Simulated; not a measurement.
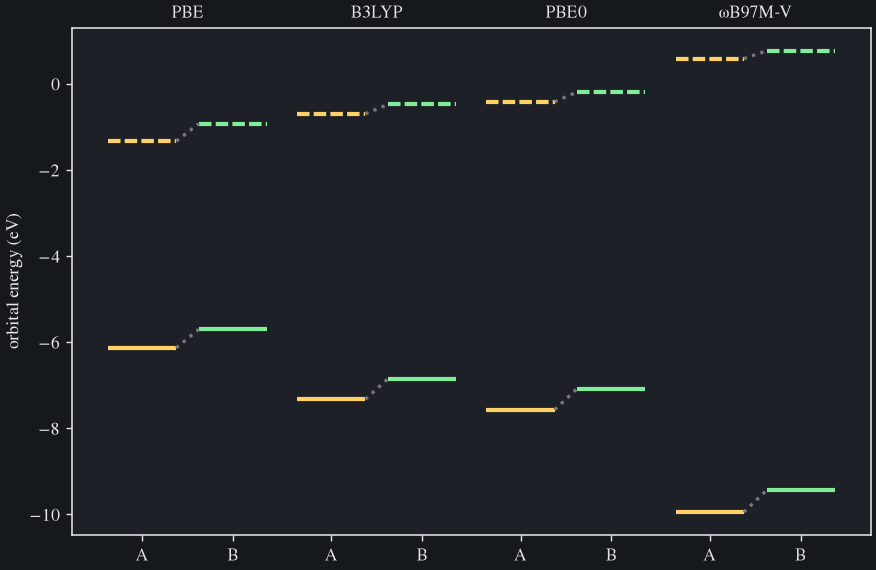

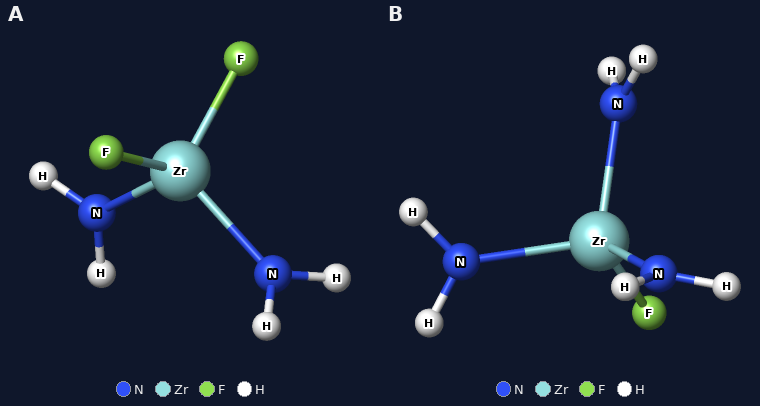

One change: A, ZrN₂H₄F₂ (SMILES [NH2][Zr]([NH2])([F])[F]), becomes B, ZrN₃H₆F (SMILES [NH2][Zr]([NH2])([NH2])[F]). F on Zr is replaced by NH₂. HOMO (solid) and LUMO (dashed) computed in def2-TZVPP at PBE0-D4/def2-TZVP geometries, both minima by their frequencies, gas phase. Empty levels above zero depend strongly on the basis.

**What does the change do to HOMO and LUMO?**

PBE: the HOMO rises by 0.43 eV, the LUMO rises by 0.41 eV, and the separation goes from 4.80 to 4.78 eV. B3LYP: the HOMO rises by 0.48 eV, the LUMO rises by 0.22 eV, and the separation goes from 6.63 to 6.37 eV. PBE0: the HOMO rises by 0.49 eV, the LUMO rises by 0.23 eV, and the separation goes from 7.15 to 6.89 eV. ωB97M-V: the HOMO rises by 0.51 eV, the LUMO rises by 0.18 eV, and the separation goes from 10.53 to 10.21 eV.

**Do the functionals agree on the effect?**

They agree on the direction for both levels; the HOMO shift lies between 0.43 and 0.51 eV and the LUMO shift between 0.18 and 0.41 eV, while the separations themselves differ by up to 5.7 eV between functionals.

Known limits of this run: core potentials past krypton.
